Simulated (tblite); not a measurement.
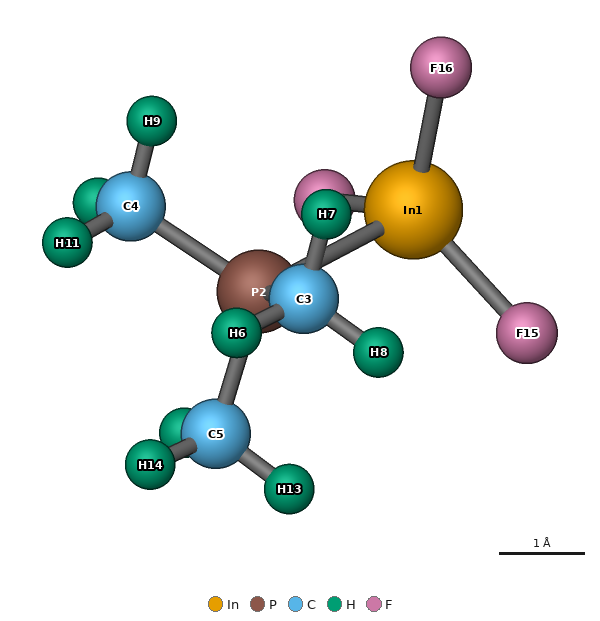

Figure 1. The starting structure (ball-and-stick view, seen at a tilt; atoms are numbered from 1 in the order of the input). Sticks mark near contacts.

Geometry relaxation of C3H9F3InP

C3H9F3InP (In(PMe3)F3), computed with GFN1-xTB, R-SCC, ALPB solvent benzene (tblite 0.8.0).

The geometry comes from this level: GFN2-xTB.

The input (xtb_job.py):
```python
"""GFN1-xTB geometry optimisation with ASE"""
import json
import numpy as np
from ase.io import read
from tblite.ase import TBLite
from ase.units import Hartree
from ase.units import Debye
from ase.optimize import BFGS

mol = read("molecule.xyz")
start = mol.get_positions()

mol.calc = TBLite(method="GFN1-xTB", solvation=("alpb", "benzene"), verbosity=0)
opt = BFGS(mol, trajectory="opt.traj", logfile="-")
done = opt.run(fmax=0.02, steps=300)
print("converged:", done, "after", opt.nsteps, "steps")
print(f"Potential energy: {mol.get_potential_energy() / Hartree:.6f} Eh")
print(f"Dipole: {np.linalg.norm(mol.get_dipole_moment()) / Debye:.4f} D")
print("Charges:", np.round(mol.get_charges(), 4))
print("Final positions (angstrom):")
for a in mol:
    print(f"{a.symbol:<2} {a.x:12.6f} {a.y:12.6f} {a.z:12.6f}")
print(f"largest displacement {np.linalg.norm(mol.positions - start, axis=1).max():.4f} angstrom")
json.dump(dict(energy=mol.get_potential_energy(), forces=mol.get_forces().tolist(), dipole=mol.get_dipole_moment().tolist(), charges=mol.get_charges().tolist(),
               symbols=mol.get_chemical_symbols(), start=start.tolist(), final=mol.positions.tolist(), success=bool(done)), open("results.json", "w"))
```

File molecule.xyz:
```
17

In     0.022920     0.015110    -2.486220
P      0.003560    -0.006440     0.099460
C      0.685860     1.523090     0.808250
C     -1.676540    -0.170320     0.775730
C      0.972010    -1.371830     0.810100
H      0.656540     1.487280     1.897070
H      0.100080     2.368300     0.447160
H      1.713600     1.641810     0.466780
H     -2.282440     0.660290     0.414770
H     -2.112610    -1.101190     0.413920
H     -1.653250    -0.168400     1.865360
H      0.568730    -2.316170     0.445730
H      2.004920    -1.282520     0.473940
H      0.931250    -1.345060     1.898870
F      1.991220     0.010910    -2.780830
F     -0.954110     1.732960    -2.736330
F     -0.971760    -1.677830    -2.813780
```

Machine: 1 thread of Intel Xeon @ 2.50GHz (Skylake/Cascade Lake), 189 GiB of memory available, shared host.

Command:
```bash
python xtb_job.py
```

What the program printed:
```
Step     Time          Energy          fmax
BFGS:    0 20:07:55     -840.379238        0.889392
BFGS:    1 20:07:55     -840.404327        0.501563
BFGS:    2 20:07:55     -840.454920        0.741475
BFGS:    3 20:07:55     -840.469273        0.703627
BFGS:    4 20:07:55     -840.491965        0.172264
BFGS:    5 20:07:55     -840.494474        0.169839
BFGS:    6 20:07:55     -840.504271        0.174175
BFGS:    7 20:07:55     -840.511016        0.210824
BFGS:    8 20:07:55     -840.520588        0.233284
BFGS:    9 20:07:55     -840.527481        0.202982
BFGS:   10 20:07:55     -840.535619        0.350267
BFGS:   11 20:07:55     -840.545213        0.430971
BFGS:   12 20:07:55     -840.555190        0.391630
BFGS:   13 20:07:55     -840.563633        0.251295
BFGS:   14 20:07:55     -840.568875        0.110854
BFGS:   15 20:07:55     -840.571966        0.092490
BFGS:   16 20:07:55     -840.573455        0.067392
BFGS:   17 20:07:56     -840.574134        0.051296
BFGS:   18 20:07:56     -840.574678        0.062688
BFGS:   19 20:07:56     -840.575462        0.075112
BFGS:   20 20:07:56     -840.576644        0.074908
BFGS:   21 20:07:56     -840.577872        0.092746
BFGS:   22 20:07:56     -840.578678        0.080750
BFGS:   23 20:07:56     -840.579166        0.055549
BFGS:   24 20:07:56     -840.579712        0.077326
BFGS:   25 20:07:56     -840.580423        0.083647
BFGS:   26 20:07:56     -840.581023        0.054573
BFGS:   27 20:07:56     -840.581350        0.031236
BFGS:   28 20:07:56     -840.581546        0.029936
BFGS:   29 20:07:56     -840.581741        0.031543
BFGS:   30 20:07:56     -840.581909        0.028598
BFGS:   31 20:07:56     -840.581980        0.011400
converged: True after 31 steps
Potential energy: -30.890818 Eh
Dipole: 14.2796 D
Charges: [ 0.6826  0.135  -0.084  -0.084  -0.084   0.065   0.0737  0.0731  0.0733
  0.0734  0.065   0.0731  0.0734  0.0652 -0.4    -0.4006 -0.3999]
Final positions (angstrom):
In     0.021231     0.012853    -2.448032
P      0.001626    -0.006066     0.107770
C      0.683801     1.517539     0.864555
C     -1.671817    -0.170248     0.837345
C      0.968755    -1.367187     0.863692
H      0.647962     1.459323     1.952832
H      0.110906     2.388406     0.545367
H      1.720427     1.661551     0.559396
H     -2.307816     0.654883     0.516072
H     -2.136240    -1.103048     0.516974
H     -1.621777    -0.164908     1.926609
H      0.581010    -2.333640     0.541301
H      2.014412    -1.301954     0.562476
H      0.918164    -1.319761     1.951922
F      1.820695     0.017184    -3.095218
F     -0.869036     1.584023    -3.075296
F     -0.882326    -1.528959    -3.127787
largest displacement 0.3799 angstrom
```

Trajectory as extended XYZ (Å, eV, eV/Å), 6 of the 32 frames kept, from step=0 to step=31:
```
17
Properties=species:S:1:pos:R:3:forces:R:3 step=0 energy=-840.37924
In    0.0229    0.0151   -2.4862   -0.0065   0.0006   0.4881
P     0.0036   -0.0064    0.0995    0.0109   0.0058  -0.8893
C     0.6859    1.5231    0.8083    0.0041   0.0332   0.0112
C    -1.6765   -0.1703    0.7757   -0.0333  -0.0052   0.0148
C     0.9720   -1.3718    0.8101    0.0314  -0.0287   0.0105
H     0.6565    1.4873    1.8971    0.0493   0.1076  -0.0106
H     0.1001    2.3683    0.4472    0.0494   0.0783   0.1094
H     1.7136    1.6418    0.4668    0.0346   0.0885   0.1032
H    -2.2824    0.6603    0.4148   -0.0966  -0.0175   0.1061
H    -2.1126   -1.1012    0.4139   -0.0940   0.0016   0.1083
H    -1.6533   -0.1684    1.8654   -0.1171  -0.0117  -0.0153
H     0.5687   -2.3162    0.4457    0.0580  -0.0740   0.1056
H     2.0049   -1.2825    0.4739    0.0380  -0.0811   0.1057
H     0.9313   -1.3451    1.8989    0.0681  -0.0936  -0.0117
F     1.9912    0.0109   -2.7808   -0.5070   0.0037  -0.0755
F    -0.9541    1.7330   -2.7363    0.2513  -0.4486  -0.0925
F    -0.9718   -1.6778   -2.8138    0.2592   0.4410  -0.0680
17
Properties=species:S:1:pos:R:3:forces:R:3 step=6 energy=-840.50427
In    0.0227    0.0142   -2.4390   -0.0047   0.0012   0.1741
P     0.0037   -0.0065    0.0816    0.0034  -0.0019  -0.1619
C     0.6891    1.5300    0.8059   -0.0459  -0.0959   0.0016
C    -1.6842   -0.1710    0.7736    0.1075   0.0092   0.0048
C     0.9769   -1.3783    0.8076   -0.0632   0.0922  -0.0025
H     0.6590    1.4921    1.8911    0.0183   0.0405   0.1264
H     0.1109    2.3875    0.4659   -0.0111   0.0448   0.0101
H     1.7207    1.6624    0.4849    0.0438   0.0214   0.0093
H    -2.3047    0.6561    0.4334   -0.0417   0.0266   0.0101
H    -2.1347   -1.1015    0.4328   -0.0349  -0.0338   0.0109
H    -1.6582   -0.1689    1.8596   -0.0461  -0.0043   0.1279
H     0.5828   -2.3331    0.4643   -0.0032  -0.0507   0.0092
H     2.0157   -1.3014    0.4917    0.0462  -0.0138   0.0097
H     0.9346   -1.3489    1.8926    0.0258  -0.0372   0.1283
F     1.8971    0.0122   -2.8179    0.0352   0.0028  -0.1497
F    -0.9080    1.6513   -2.7782   -0.0141   0.0287  -0.1555
F    -0.9233   -1.5961   -2.8500   -0.0153  -0.0300  -0.1527
17
Properties=species:S:1:pos:R:3:forces:R:3 step=12 energy=-840.55519
In    0.0216    0.0127   -2.3844    0.0064  -0.0001  -0.3916
P     0.0029   -0.0070    0.1235   -0.0069   0.0063   0.0772
C     0.6891    1.5298    0.8384    0.0813   0.1787   0.1142
C    -1.6848   -0.1714    0.8077   -0.1996  -0.0191   0.1127
C     0.9767   -1.3785    0.8393    0.1175  -0.1675   0.1187
H     0.6680    1.5097    1.9296   -0.0088  -0.0214  -0.0379
H     0.1252    2.4017    0.5000   -0.0641  -0.0893   0.0230
H     1.7219    1.6820    0.5177   -0.0252  -0.1083   0.0215
H    -2.3241    0.6465    0.4684    0.1077   0.0304   0.0257
H    -2.1549   -1.0969    0.4684    0.1102  -0.0112   0.0267
H    -1.6776   -0.1706    1.8993    0.0237   0.0017  -0.0378
H     0.5991   -2.3449    0.4984   -0.0822   0.0769   0.0214
H     2.0205   -1.3215    0.5236   -0.0453   0.1007   0.0203
H     0.9472   -1.3646    1.9305   -0.0119   0.0190  -0.0384
F     1.8426    0.0160   -2.9857   -0.0434   0.0006  -0.0184
F    -0.8801    1.6057   -2.9558    0.0195  -0.0354  -0.0213
F    -0.8934   -1.5485   -3.0191    0.0211   0.0379  -0.0159
17
Properties=species:S:1:pos:R:3:forces:R:3 step=19 energy=-840.57546
In    0.0215    0.0128   -2.4190    0.0025  -0.0026  -0.0189
P     0.0022   -0.0068    0.1324   -0.0023   0.0018   0.0473
C     0.6900    1.5316    0.8615    0.0013   0.0021   0.0088
C    -1.6873   -0.1718    0.8320   -0.0028  -0.0001   0.0101
C     0.9778   -1.3804    0.8621    0.0023  -0.0041   0.0093
H     0.6698    1.5121    1.9527   -0.0193  -0.0471  -0.0542
H     0.1129    2.3938    0.5211    0.0279  -0.0418   0.0221
H     1.7239    1.6670    0.5376   -0.0513  -0.0069   0.0202
H    -2.3130    0.6552    0.4904    0.0310  -0.0415   0.0235
H    -2.1422   -1.1040    0.4910    0.0227   0.0462   0.0234
H    -1.6805   -0.1709    1.9236    0.0525   0.0053  -0.0527
H     0.5850   -2.3396    0.5189    0.0185   0.0480   0.0212
H     2.0194   -1.3072    0.5430   -0.0515  -0.0025   0.0185
H     0.9497   -1.3671    1.9533   -0.0282   0.0424  -0.0552
F     1.8208    0.0176   -3.0642    0.0121  -0.0004  -0.0067
F    -0.8686    1.5866   -3.0389   -0.0081   0.0115  -0.0103
F    -0.8815   -1.5292   -3.0974   -0.0072  -0.0104  -0.0065
17
Properties=species:S:1:pos:R:3:forces:R:3 step=25 energy=-840.58042
In    0.0219    0.0125   -2.4354   -0.0069   0.0066   0.0060
P     0.0017   -0.0063    0.1214    0.0033  -0.0025  -0.0835
C     0.6850    1.5205    0.8654   -0.0128  -0.0281  -0.0213
C    -1.6750   -0.1706    0.8375    0.0314   0.0032  -0.0204
C     0.9707   -1.3702    0.8653   -0.0191   0.0284  -0.0238
H     0.6541    1.4746    1.9530    0.0009   0.0009   0.0328
H     0.1096    2.3838    0.5349   -0.0089   0.0464   0.0089
H     1.7180    1.6575    0.5498    0.0412   0.0243   0.0083
H    -2.3026    0.6547    0.5051   -0.0428   0.0249   0.0086
H    -2.1316   -1.1018    0.5060   -0.0361  -0.0320   0.0088
H    -1.6390   -0.1667    1.9258   -0.0001   0.0002   0.0342
H     0.5790   -2.3298    0.5315    0.0011  -0.0463   0.0088
H     2.0116   -1.2987    0.5539    0.0428  -0.0159   0.0078
H     0.9269   -1.3335    1.9529    0.0015  -0.0009   0.0303
F     1.8195    0.0175   -3.0855    0.0100  -0.0010  -0.0021
F    -0.8683    1.5842   -3.0635   -0.0010   0.0004  -0.0015
F    -0.8814   -1.5276   -3.1182   -0.0046  -0.0086  -0.0018
17
Properties=species:S:1:pos:R:3:forces:R:3 step=31 energy=-840.58198
In    0.0212    0.0129   -2.4480    0.0023  -0.0042  -0.0080
P     0.0016   -0.0061    0.1078   -0.0010   0.0012   0.0113
C     0.6838    1.5175    0.8646    0.0030   0.0066   0.0037
C    -1.6718   -0.1703    0.8374   -0.0067  -0.0004   0.0041
C     0.9688   -1.3672    0.8637    0.0048  -0.0063   0.0033
H     0.6480    1.4593    1.9528   -0.0002  -0.0016  -0.0058
H     0.1109    2.3884    0.5454    0.0032  -0.0038   0.0007
H     1.7204    1.6616    0.5594   -0.0053  -0.0002   0.0003
H    -2.3078    0.6549    0.5161    0.0029  -0.0048   0.0016
H    -2.1362   -1.1031    0.5170    0.0020   0.0056   0.0013
H    -1.6218   -0.1649    1.9266    0.0023   0.0004  -0.0056
H     0.5810   -2.3336    0.5413    0.0017   0.0042  -0.0003
H     2.0144   -1.3019    0.5625   -0.0044  -0.0002  -0.0020
H     0.9182   -1.3198    1.9519    0.0001   0.0023  -0.0056
F     1.8207    0.0172   -3.0952   -0.0024  -0.0008   0.0019
F    -0.8690    1.5840   -3.0753   -0.0022   0.0027  -0.0024
F    -0.8823   -1.5290   -3.1278   -0.0001  -0.0007   0.0014
```

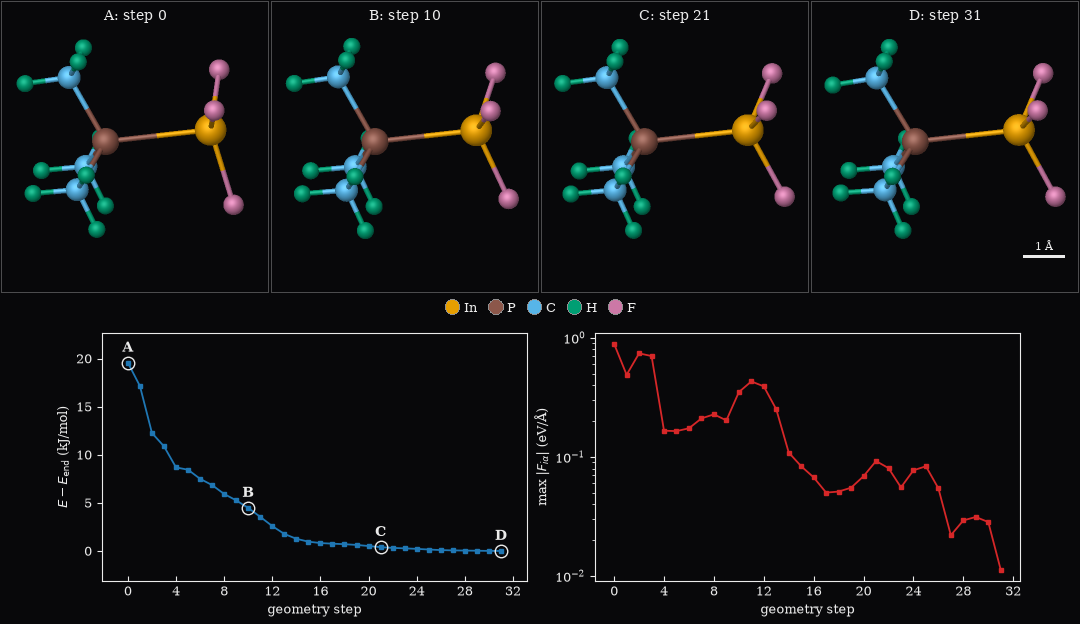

Figure 2. Frames of the relaxation (ball-and-stick view, seen at a tilt) above the curves, on which the letters mark them (steps are counted from 0).

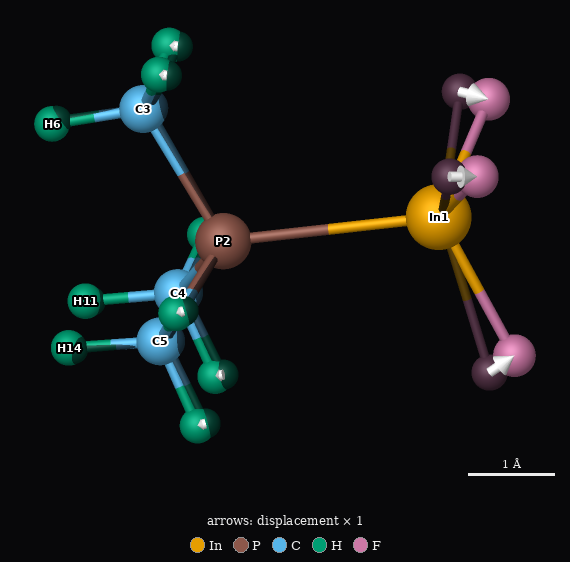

Figure 3. Start (faint) and end (solid) with the displacements as white arrows, at true length (ball-and-stick view, seen at a tilt). The two geometries are laid on each other by the best rigid fit. Over 31 geometry steps the energy falls by 19.6 kJ/mol. Largest force component: 0.89 eV/Å at the start, 0.011 eV/Å at the end. F16 moves most after the best rigid fit: 0.38 Å. Largest moves by element: F 0.38 Å, H 0.10 Å, C 0.06 Å, In 0.04 Å, P 0.01 Å. Among the contacts that change: In1–F15 1.990 → 1.912 Å, In1–P2 2.586 → 2.556 Å, P2–C3 1.819 → 1.833 Å. Among the angles that change: P2–In1–F16 97.4° → 109.3°, P2–In1–F15 98.9° → 110.2°, F15–In1–F16 117.9° → 109.0°. (Atoms are counted from 1 in the order of the input.)

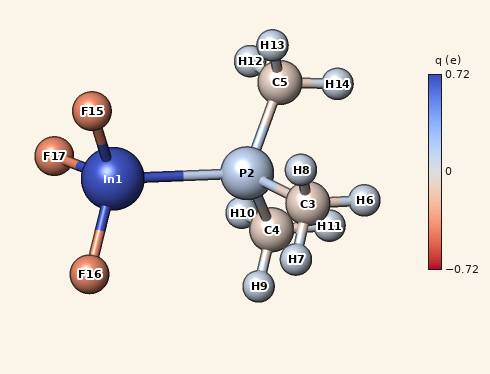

Figure 4. Mulliken charges, as the colour of each atom (ball-and-stick view, seen at a tilt; atoms are numbered from 1 in the order of the input). By element: In +0.68, P +0.13, C −0.08, H +0.06 to +0.07 and F −0.40 e.

Summary:

| quantity | value |
| --- | --- |
| outcome | converged |
| total energy | −30.890818 hartree |
| largest force | 0.011 eV/Å |
| dipole moment | 14.28 D |
| wall time | 2.7 s |
| peak memory | 0.092 GiB |

Remarks:

Settings chosen away from the usual ones: optimiser.
